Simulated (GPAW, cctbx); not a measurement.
# FeRhPb: deformation density and structure factors from DFT

Aim: compute the bonding part of the density of FeRhPb, find which reflections carry it, and see how it biases an ordinary refinement.

The start was made by putting kin elements into a known structure type; the compound need not exist, or be stable, in this form. All numbers below are calculated.

## Step 1: Relax the structure

The density hangs on the geometry, so cell and atoms are relaxed first, with the symmetry held. The cutoff is set higher than for the density because stress converges slowly with plane waves.

Settings: GPAW 26.7.0, PBE, 570 eV, 5×5×3 k-points (along the axes of the calculation cell), Fermi–Dirac width 0.1 eV, spin-polarised, BFGS to 0.03 eV/Å.

```text
cell
1.0
     4.667000000    0.000000000    0.000000000
    -2.333500000    4.041740559    0.000000000
     0.000000000    0.000000000    5.769000000
Pb Rh Fe
2 2 2
Direct
0.333333333 0.666666667 0.250000000
0.666666667 0.333333333 0.750000000
0.333333333 0.666666667 0.750000000
0.666666667 0.333333333 0.250000000
0.000000000 0.000000000 0.000000000
0.000000000 0.000000000 0.500000000
```

```console
$ OMP_NUM_THREADS=1 mpirun -n 4 gpaw python run.py > gpaw.log
```

```text
BFGS:    0      -38.605057        0.834313
BFGS:    1      -38.620926        0.783514
BFGS:    2      -38.707317        0.185925
BFGS:    3      -38.709028        0.140204
BFGS:    4      -38.709996        0.147330
BFGS:    5      -38.714341        0.111481
BFGS:    6      -38.715582        0.050062
BFGS:    7      -38.715838        0.007736
cell  4.6281 4.6281 5.5812  90.00 90.00 120.00
volume 103.530 A^3, largest force 0.000 eV/A, largest stress 0.07 GPa
```

After 7 steps the volume has changed by -4.9 % and the energy by -0.111 eV; the largest stress left is 0.07 GPa. It took 4 min on 4 cores of Arm Neoverse V1 (shared host), peak memory 1.2 GiB.

Relaxed structure: P6_3/mmc (no. 194), a = 4.6281 Å, b = 4.6281 Å, c = 5.5812 Å, α = 90.00°, β = 90.00°, γ = 120.00°.

| atom | mult. | x | y | z |
| --- | --- | --- | --- | --- |
| Pb1 | 2 | 1/3 | 2/3 | 1/4 |
| Rh1 | 2 | 1/3 | 2/3 | 3/4 |
| Fe1 | 2 | 0 | 0 | 0 |

## Step 2: Density and charge transfer

X-rays see the whole electron density, so the PAW density is rebuilt with its core regions. Subtracting spherical free atoms from the same code cancels the cores and leaves the deformation density Δρ, the part due to bonding.

Settings: PBE, 450 eV, 6×6×4 k-points (along the axes of the calculation cell), Fermi–Dirac width 0.1 eV, spin-polarised; primitive cell of 6 atoms.

```console
$ OMP_NUM_THREADS=1 mpirun -n 4 gpaw python run.py > gpaw.log
```

```text
|iter:   1|       0s |  -40.322184 | +0.28 |       |  +6.0108|
|iter:   2|       3s |  -38.643998 | -1.20 | -0.92 |  +5.8888|
|iter:   3|       6s |  -38.588831 | -2.42 | -1.32 |  +5.8998|
...
|iter:  15|      42s |  -38.485372c| -6.48 | -3.88 |  +6.2382|
|iter:  16|      45s |  -38.485431c| -6.98 | -4.23c|  +6.2387|
|iter:  17|      48s |  -38.485411c| -7.80c| -4.77c|  +6.2388|
```

```text
grid (48, 48, 56)  electrons 306.000  moved by bonding 1.096 e
deformation density beyond 0.5 A of the nuclei: max 0.368, min -0.242 e/A^3
atom        x       y       z   Voronoi charge  moment
Pb1    0.3333  0.6667  0.2500      0.145      -0.02
Pb2    0.6667  0.3333  0.7500      0.145      -0.02
Rh3    0.3333  0.6667  0.7500     -0.121       0.23
Rh4    0.6667  0.3333  0.2500     -0.121       0.23
Fe5    0.0000  0.0000  0.0000     -0.024       2.86
Fe6    0.0000  0.0000  0.5000     -0.024       2.86
mean inner potential of superposed free atoms 26.894 V
total magnetic moment 6.239 muB
```

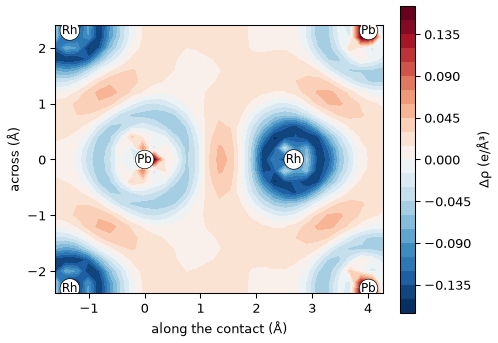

Deformation density in a plane through the shortest contact of the Pb atom at the origin; red gains electrons, blue loses them.

Rh gains most (-0.12 e) and Pb loses most (+0.14 e), which isn't the order of electronegativity: valence and coordination count too, and Voronoi cells cut space at the midplane whatever the atoms' sizes. Along the shortest contact from the Pb atom at the map's origin, Pb–Rh at 2.67 Å, Δρ is +0.05 e/Å³ at the midpoint: little piles up between the atoms, as is usual in a metallic crystal, which this run finds. At the midpoints of other shortest contacts it is +0.02 (Fe–Fe, 2.79 Å), 0.00 (Pb–Fe, 3.01 Å) and +0.02 (Rh–Fe, 3.01 Å) e/Å³. Point values carry grid noise of about 0.01 e/Å³. The cell's moment is 6.24 μB; the largest inside an atomic sphere is 2.86 μB. The run needed 17 iterations, 60 s.

## Step 3: From the density to structure factors

The Fourier components of Δρ, added to those of the free atoms, give the static X-ray structure factors; the Mott–Bethe relation turns them into the Fourier components V of the potential that fast electrons feel.

```text
static structure factors of the conventional cell: F in electrons, V (Mott-Bethe) in volts
   h  k  l      d  |F| table  |F| free   |F| DFT   change   |V| free  |V| DFT  change %
   1  0  0  4.0081    70.648    70.522    70.318   -0.204     3.185    3.330      4.6
   1  0  1  3.2555    59.828    59.825    59.675   -0.150     1.999    2.070      3.5
   0  0  2  2.7906   175.535   175.459   175.301   -0.159     9.150    9.205      0.6
   1  1  0  2.3140   245.772   245.423   245.206   -0.218    14.361   14.413      0.4
   1  0  2  2.2902   141.921   141.649   141.448   -0.201     8.673    8.720      0.5
   2  0  0  2.0040    62.103    62.263    61.935   -0.328     2.265    2.323      2.6
   2  0  1  1.8861    55.240    55.267    55.417    0.150     1.389    1.365     -1.7
   1  1  2  1.7813   154.885   155.016   154.747   -0.270     6.600    6.638      0.6
   1  0  3  1.6875    53.905    53.906    54.121    0.215     1.283    1.256     -2.1
   2  0  2  1.6278   124.546   124.375   124.345   -0.030     6.408    6.411      0.1
   2  1  0  1.5149    57.154    57.276    57.131   -0.145     1.801    1.816      0.8
   2  1  1  1.4620    51.904    51.854    51.932    0.077     1.158    1.150     -0.6
   0  0  4  1.3953   201.141   201.066   201.134    0.067     9.045    9.039     -0.1
   2  0  3  1.3635    50.801    50.722    50.734    0.012     1.100    1.099     -0.1
```

The largest X-ray change is -0.33 e on 200, 0.5 % of |F|. For electrons V goes as (Z − F)/g², so a change of F counts against Z − F, which is small at low angle and wherever the atoms' terms cancel: |V| of 100 moves by +4.6 % (3.19 to 3.33 V) against -0.3 % in |F|. The tabulated Hartree–Fock atoms differ from the free DFT atoms by up to 0.35 e, so the choice of reference atom matters too.

## Step 4: How cheap can the run be?

Cutoff and k-mesh: one is changed at a time, to find what the result needs.

| run | ΔF 200 (e) | ΔF 112 (e) | ΔF 110 (e) | q(Rh) (e) | moved (e) | time |
| --- | --- | --- | --- | --- | --- | --- |
| 450 eV 6×6×4 | -0.328 | -0.270 | -0.218 | -0.121 | 1.096 | 60 s |
| 250 eV 6×6×4 | -0.326 | -0.257 | -0.246 | -0.114 | 1.283 | 33 s |
| 350 eV 6×6×4 | -0.329 | -0.268 | -0.230 | -0.120 | 1.139 | 36 s |
| 750 eV 6×6×4 | -0.329 | -0.271 | -0.217 | -0.122 | 1.098 | 1.9 min |
| 450 eV 2×2×2 | -0.343 | -0.259 | -0.192 | -0.118 | 1.193 | 19 s |
| 450 eV 3×3×2 | -0.339 | -0.257 | -0.236 | -0.125 | 1.109 | 22 s |
| 150 eV 6×6×4 (unsound) | -0.224 | -0.237 | -0.565 | -0.127 | 1.878 | 17 s |

Within 0.01 e of the base on all three: 750 eV 6×6×4. The largest error, 0.028 e, comes with 250 eV 6×6×4. The moved charge is off by up to 17 % among these runs. The run marked unsound (cutoff far too low) misses ΔF(200) by 0.104 e. Times are from shared hosts.

## Step 5: What a spherical-atom refinement makes of it

Routine crystallography fits spherical atoms. To see the bias, intensities are simulated from tabulated atoms plus the DFT change ΔF, so that bonding alone can misfit (6426 reflections of the full sphere, merged to the counts below, to 0.4 Å, 0.5 % proportional noise plus counting noise, assumed isotropic U as listed, Δρ smeared by the mean U) and refined with cctbx over different ranges.

| range | data | R1 | GooF | U Pb1 (true 0.006) | U Rh1 (true 0.0076) | U Fe1 (true 0.0093) | largest shift (Å) | Δρ max, min (e/Å³) |
| --- | --- | --- | --- | --- | --- | --- | --- | --- |
| all data | 357 | 0.0028 | 1.02 | 0.0060 | 0.0076 | 0.0093 | 0.0000 | 0.74, -0.35 |
| low resolution, d > 0.84 | 50 | 0.0016 | 1.11 | 0.0060 | 0.0077 | 0.0091 | 0.0000 | 0.09, -0.11 |
| high order, d < 0.75 | 292 | 0.0034 | 0.98 | 0.0060 | 0.0076 | 0.0093 | 0.0000 | 0.54, -0.33 |
| occupancies free, d > 0.7 | 78 | 0.0016 | 1.06 | 0.0060 | 0.0075 | 0.0095 | 0.0000 | 0.23, -0.14 |

With all data GooF is 1.02, so at this noise the bonding hardly shows; the top residual peak lies 1.40 Å from Fe and 1.40 Å from Fe, between them. No U is off by more than 3 s.u. at low resolution. Symmetry fixes every coordinate, so the shifts are zero by construction. With Pb1 held at 1 and the scale free, the other occupancies refine to Rh1 0.997(0.001) and Fe1 1.005(0.002), on sites that are all full: they absorb part of the misfit, and only ratios to the fixed site mean anything.

## Step 6: Answer

Bonding moves 1.10 e in the primitive cell of FeRhPb and changes the structure factors of the conventional cell in the table above by at most 0.33 e (200, 0.5 %). The shortest bond, Pb–Rh, has Δρ = +0.05 e/Å³ at its midpoint, with no localised bond charge. Within 0.01 e of the base on all three: 750 eV 6×6×4. The largest error, 0.028 e, comes with 250 eV 6×6×4. The moved charge is off by up to 17 % among these runs. With all data GooF is 1.02, so at this noise the bonding hardly shows. Limits: static density, frozen cores, no spin–orbit coupling; a ferromagnetic start is the only order tried, and the real ground state may be antiferromagnetic or insulating.

[Outputs are excerpts: Python notices, other lines and further rows are left out; steps that failed or that the build refused (PBEsol, TPSS) are not shown.]

[Logs are printed without paths, hosts, clocks, repeated set-up lines and the standing remarks that a program may print on its own settings, such as how far it seeks lower states.]
